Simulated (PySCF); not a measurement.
**NMR shielding calculation, with input and output: C₃H₉BrSi₂**

C₃H₉BrSi₂, SMILES C[Si]1(Br)C[SiH2]C1, computed with GIAO PBE0/pcSseg-1 NMR shielding, non-relativistic, gas phase (PySCF 2.14.0).

The geometry comes from this level: GFN2-xTB. It belongs to a series of runs on one base structure; here: H on Si replaced by Br. Figures and captions count atoms from 1; the log counts them from 0 in places.

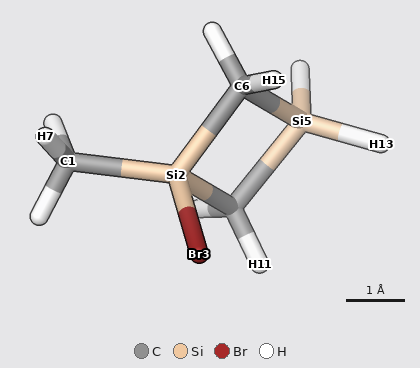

**Figure 1.** The structure (stick view, seen at a tilt; atoms are numbered from 1 in the order of the input). Bond lengths as drawn: Br–Si 2.25 Å, C–H 1.08 to 1.09 Å, C–Si 1.89 to 1.92 Å and H–Si 1.46 Å.

## The input
```
{"job": {"kind": "nmr", "xc": "PBE0", "basis": "pcSseg-1"}, "charge": 0, "multiplicity": 1}
C      2.004091     1.094111     0.359356
Si     0.174140     0.756908     0.023599
Br    -0.845847     2.750138    -0.185411
C     -0.323998    -0.395370    -1.418980
Si    -1.394413    -1.479420    -0.245625
C     -0.813040    -0.368988     1.212737
H      2.131583     1.673241     1.269202
H      2.555877     0.166700     0.470290
H      2.450920     1.657018    -0.454884
H      0.507856    -0.921621    -1.880147
H     -0.872279     0.086472    -2.224436
H     -0.936035    -2.864120    -0.146214
H     -2.827210    -1.388945    -0.511460
H     -0.203760    -0.883594     1.951231
H     -1.612300     0.125460     1.758830
```

The first line tells a small driver script what to run in PySCF; the rest is the geometry in Å.

Hardware: 1 CPU thread, shared host.

Launched with:
```bash
OMP_NUM_THREADS=1 python <driver script> task.json out
```

## The program's output
```
coarse grid: 57944 points
cycle   1  E = -3271.8696787656  dE = -8.166e-01  |g| = 8.562e-01  |ddm| = 3.631e+00
cycle   2  E = -3271.8467128904  dE =  2.297e-02  |g| = 6.863e-01  |ddm| = 1.016e+00
cycle   3  E = -3271.9432403621  dE = -9.653e-02  |g| = 1.731e-01  |ddm| = 7.472e-01
cycle   4  E = -3271.9509785375  dE = -7.738e-03  |g| = 3.741e-02  |ddm| = 2.185e-01
cycle   5  E = -3271.9513436095  dE = -3.651e-04  |g| = 1.060e-02  |ddm| = 5.396e-02
cycle   6  E = -3271.9513681528  dE = -2.454e-05  |g| = 1.028e-03  |ddm| = 1.060e-02
cycle   7  E = -3271.9513683577  dE = -2.048e-07  |g| = 3.219e-04  |ddm| = 1.576e-03
final grid: 118904 points
cycle   8  E = -3271.9513604313  dE = -4.085e-08  |g| = 3.008e-04  |ddm| = 1.528e-03
cycle   9  E = -3271.9513604297  dE =  1.569e-09  |g| = 3.143e-04  |ddm| = 6.941e-04
cycle  10  E = -3271.9513604544  dE = -2.468e-08  |g| = 3.883e-05  |ddm| = 3.326e-04
cycle  11  E = -3271.9513604548  dE = -3.774e-10  |g| = 3.995e-06  |ddm| = 4.396e-05
```

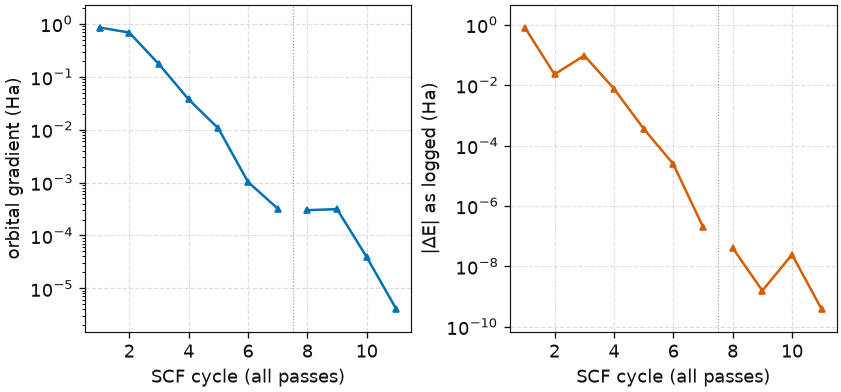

**Figure 2.** Convergence of the self-consistent field: orbital gradient and size of the energy change against the SCF cycle. The dotted line marks the change from a coarse to the final integration grid. The first 7 cycles use a coarse grid, the final grid takes over at cycle 8, and the field converges after 11 cycles in all.

```
converged SCF energy = -3271.9513604548

GIAO shielding tensors (ppm)
atom      isotropic    diamagn.    paramagn.     s11        s22        s33       span
  0 C      177.943     254.266     -76.323    168.194    173.426    192.209     24.015
  1 Si     299.530     878.605    -579.075    275.915    289.652    333.023     57.107
  2 Br    2530.135    3125.933    -595.798   2336.928   2464.217   2789.258    452.330
  3 C      175.610     259.270     -83.659    149.729    175.203    201.900     52.171
  4 Si     397.860     880.426    -482.566    371.153    398.107    424.319     53.166
  5 C      175.626     259.267     -83.641    149.722    175.236    201.920     52.199
  6 H       30.951      29.439       1.512     26.552     29.070     37.232     10.681
  7 H       31.250      31.528      -0.278     26.482     28.763     38.504     12.023
  8 H       30.950      29.435       1.515     26.550     29.073     37.228     10.678
  9 H       30.730      32.120      -1.390     26.633     28.164     37.391     10.758
 10 H       30.612      31.096      -0.483     26.204     28.871     36.762     10.558
 11 H       27.047      29.317      -2.270     23.954     24.393     32.794      8.839
 12 H       26.922      29.212      -2.290     24.071     24.304     32.391      8.321
 13 H       30.732      32.128      -1.396     26.637     28.167     37.391     10.754
 14 H       30.614      31.101      -0.487     26.204     28.867     36.771     10.567
```

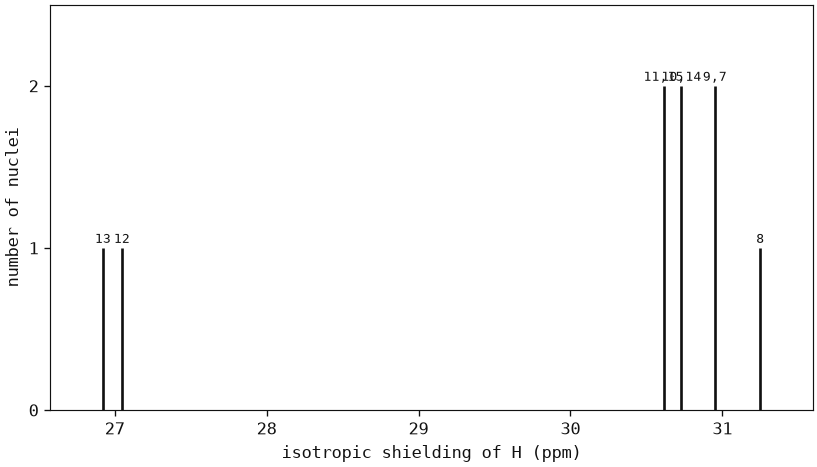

**Figure 3.** Isotropic shieldings of the hydrogen nuclei in this fixed geometry, labelled by atom number; shielding grows to the right, so chemical shift grows to the left. The least shielded is H13 (26.9 ppm), the most shielded H8 (31.2 ppm).

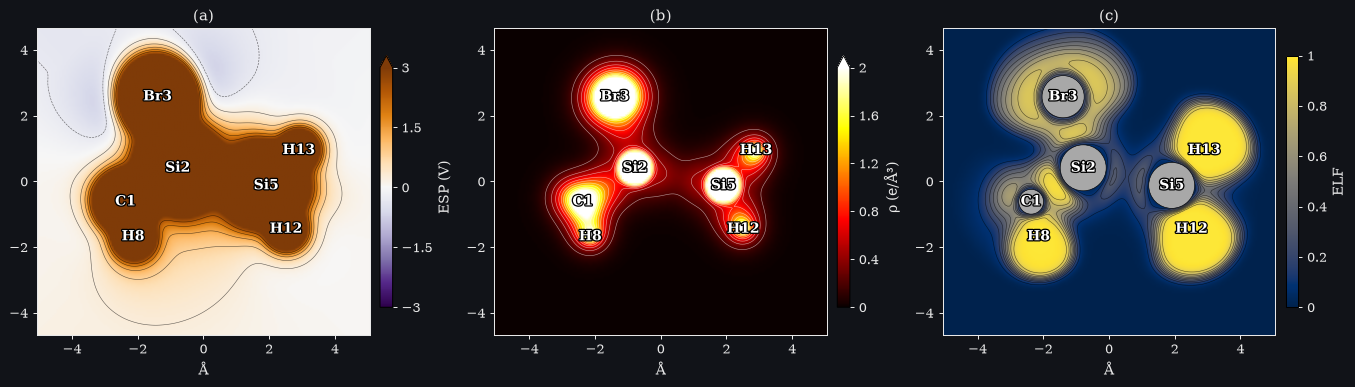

**Figure 4.** (a) molecular electrostatic potential; (b) total electron density; (c) electron localisation function on the plane of atoms H12, Si5 and H13. Grey discs, where drawn, cover atomic cores. The plane passes through C, Si, Br and H nuclei. Si–H (1.46 Å): ρ is about 0.81 e/Å³ halfway; the ELF climbs to about 1 towards the hydrogen.

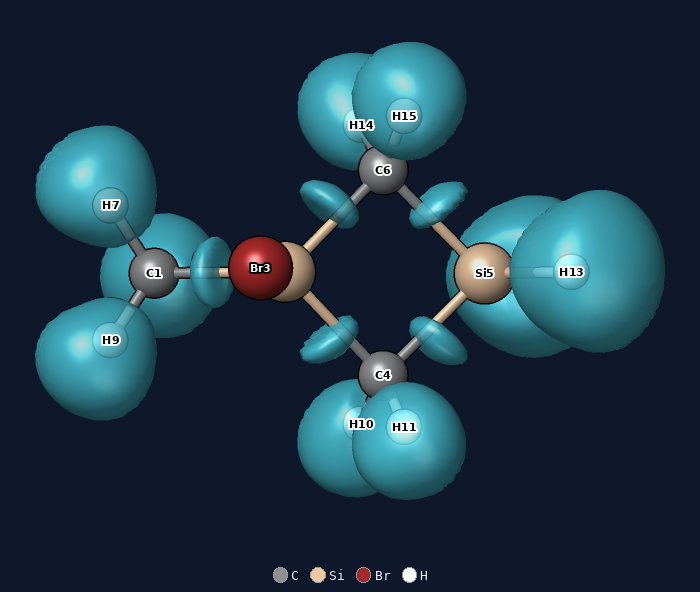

**Figure 5.** Isosurface of the electron localisation function at 0.9 (cyan), seen at a tilt. Core shells and regions of very low density are left out. The ELF exceeds this value in five regions between bonded C–Si atoms (shared pairs) and nine regions around hydrogen nuclei. Si–Br (2.25 Å): the ELF peaks at about 0.85 between the atoms (a polar covalent bond).

## Results in brief

| quantity | value |
| --- | --- |
| outcome | converged |
| total energy | −3271.951360 hartree |
| HOMO | −7.77 eV |
| LUMO | 0.23 eV |
| dipole moment | 2.21 D |
| isotropic shielding, C | 175.6 to 177.9 ppm |
| isotropic shielding, Si | 299.5 to 397.9 ppm |
| isotropic shielding, Br | 2530.1 ppm |
| isotropic shielding, H | 26.9 to 31.2 ppm |
| wall time | 2.1 min |
| peak memory | 0.98 GiB |

## Remarks

Spin–orbit coupling is left out, which matters for the heavy atoms.

Hardware used: one thread of Intel Xeon at 2.5 GHz. The machine was shared with other jobs.
